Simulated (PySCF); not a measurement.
**NMR shielding calculation, with input and output: C₅H₆F₂**

- system: C₅H₆F₂
- method: GIAO BP86/pcSseg-1 NMR shielding, non-relativistic, gas phase (PySCF 2.14.0)

The geometry comes from this level: GFN2-xTB. It belongs to a series of runs on one base structure; here: BP86/pcSseg-1; level_shift 0.3. Figures and captions count atoms from 1; the log counts them from 0 in places.

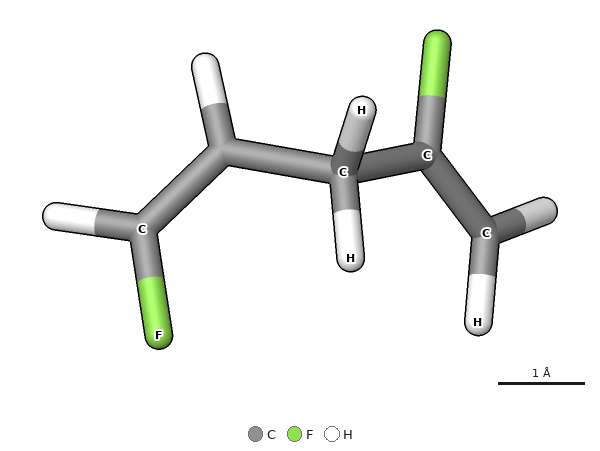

**Figure 1.** The structure as given in the input (stick view, seen at a tilt). Bond lengths as drawn: C–C 1.32 to 1.50 Å, C–F 1.35 to 1.36 Å and C–H 1.07 to 1.09 Å.

Input file
```
{"job": {"kind": "nmr", "xc": "BP86", "basis": "pcSseg-1", "pop": false, "scf": {"level_shift": 0.3}}, "charge": 0, "multiplicity": 1}
C      2.018808    -0.789444    -0.288849
C      1.290456     0.286433    -0.068359
F      1.658180     1.467952    -0.621440
C      0.031747     0.394346     0.738322
C     -1.142779     0.603949    -0.172296
C     -2.154476    -0.234155    -0.287739
F     -2.237746    -1.364625     0.436935
H      2.905691    -0.748295    -0.895244
H      1.742876    -1.735911     0.134386
H     -0.102152    -0.511669     1.327269
H      0.122163     1.255793     1.407128
H     -1.132390     1.490518    -0.786191
H     -3.004766    -0.114406    -0.941650
```

The first line tells a small driver script what to run in PySCF; the rest is the geometry in Å.

Launch command:
```bash
OMP_NUM_THREADS=1 python <driver script> task.json out
```

The program's output
```
final grid: 111480 points
cycle   1  E = -393.6369016721  dE =  7.703e-01  |g| = 7.278e-01  |ddm| = 3.154e+00
cycle   2  E = -393.6358165534  dE =  1.085e-03  |g| = 8.518e-01  |ddm| = 9.478e-01
cycle   3  E = -393.7307354303  dE = -9.492e-02  |g| = 2.028e-01  |ddm| = 2.820e-01
cycle   4  E = -393.7384816870  dE = -7.746e-03  |g| = 5.361e-02  |ddm| = 1.256e-01
cycle   5  E = -393.7390048688  dE = -5.232e-04  |g| = 5.496e-03  |ddm| = 5.616e-02
cycle   6  E = -393.7390161147  dE = -1.125e-05  |g| = 3.793e-03  |ddm| = 1.333e-02
cycle   7  E = -393.7390193624  dE = -3.248e-06  |g| = 1.203e-03  |ddm| = 3.817e-03
cycle   8  E = -393.7390195770  dE = -2.146e-07  |g| = 5.238e-04  |ddm| = 1.413e-03
cycle   9  E = -393.7390196431  dE = -6.610e-08  |g| = 1.652e-04  |ddm| = 5.641e-04
cycle  10  E = -393.7390196509  dE = -7.826e-09  |g| = 7.711e-05  |ddm| = 2.380e-04
cycle  11  E = -393.7390196527  dE = -1.725e-09  |g| = 2.110e-05  |ddm| = 9.626e-05
cycle  12  E = -393.7390196529  dE = -2.252e-10  |g| = 8.161e-06  |ddm| = 4.012e-05
level shift removed, Fock matrix diagonalised once more
converged SCF energy = -393.7390196529

GIAO shielding tensors (ppm)
atom      isotropic    diamagn.    paramagn.     s11        s22        s33       span
  0 C       89.455     257.364    -167.909     -1.876    118.223    152.018    153.894
  1 C        5.537     253.049    -247.512    -96.022     52.139     60.495    156.516
  2 F      241.953     476.635    -234.682    137.069    252.642    336.148    199.079
  3 C      148.214     248.545    -100.331    131.927    138.607    174.108     42.180
  4 C       69.931     258.804    -188.873    -35.068     94.703    150.160    185.228
  5 C       24.708     246.430    -221.722    -60.172     62.793     71.503    131.675
  6 F      275.704     475.344    -199.640    166.587    248.920    411.607    245.020
  7 H       27.065      29.318      -2.253     24.488     25.413     31.293      6.805
  8 H       27.285      32.531      -5.246     25.183     25.833     30.839      5.656
  9 H       28.123      32.035      -3.912     24.808     28.714     30.846      6.038
 10 H       28.941      29.062      -0.121     25.461     27.309     34.051      8.590
 11 H       26.445      31.865      -5.421     24.451     25.425     29.459      5.008
 12 H       24.757      28.348      -3.591     21.926     25.469     26.877      4.950
```

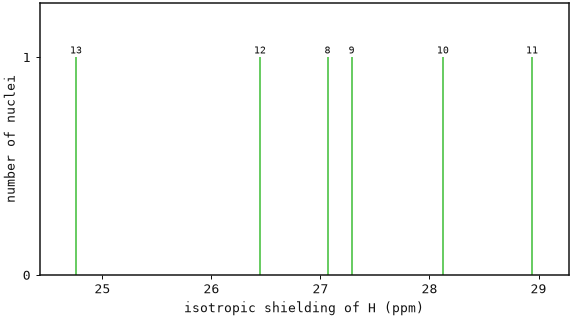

**Figure 2.** Isotropic shieldings of the hydrogen nuclei in this fixed geometry, labelled by atom number; shielding grows to the right, so chemical shift grows to the left. The least shielded is H13 (24.8 ppm), the most shielded H11 (28.9 ppm).

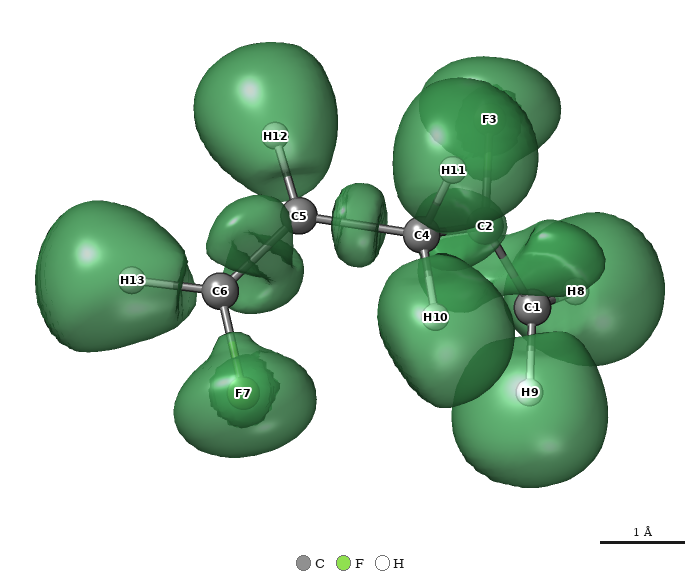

**Figure 3.** Isosurface of the ELF at 0.75 (green), seen at a tilt. Core shells and regions of very low density are left out. Profiles from the grid: C–C (1.32 Å): the ELF peaks at about 0.90 between the atoms; a double or triple bond.

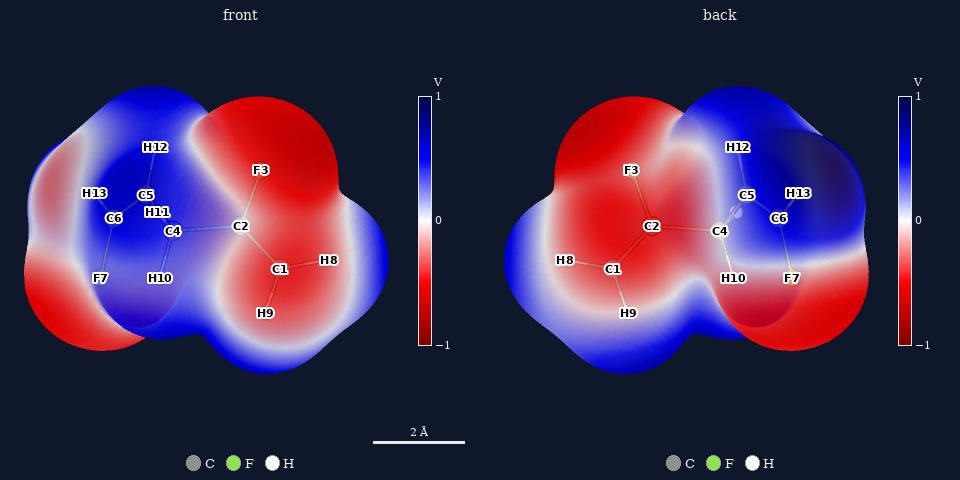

**Figure 4.** The molecular electrostatic potential painted on the density surface at 0.001 e/bohr³, seen at a tilt and from behind; red is negative and blue positive. A positive charge is drawn to the negative regions and a negative charge to the positive ones.

Results in brief

```csv
quantity,value
outcome,converged
total energy,−393.739020 hartree
HOMO,−6.25 eV
LUMO,−1.06 eV
dipole moment,0.66 D
"isotropic shielding, C",5.5 to 148.2 ppm
"isotropic shielding, F",242.0 to 275.7 ppm
"isotropic shielding, H",24.8 to 28.9 ppm
hardware,"1 CPU thread, shared host"
wall time,35 s
peak memory,0.62 GiB
```

Settings chosen away from the usual ones: BP86/pcSseg-1; level_shift 0.3.

Hardware: one thread of Intel Xeon Platinum 8259CL. The machine was shared with other jobs.
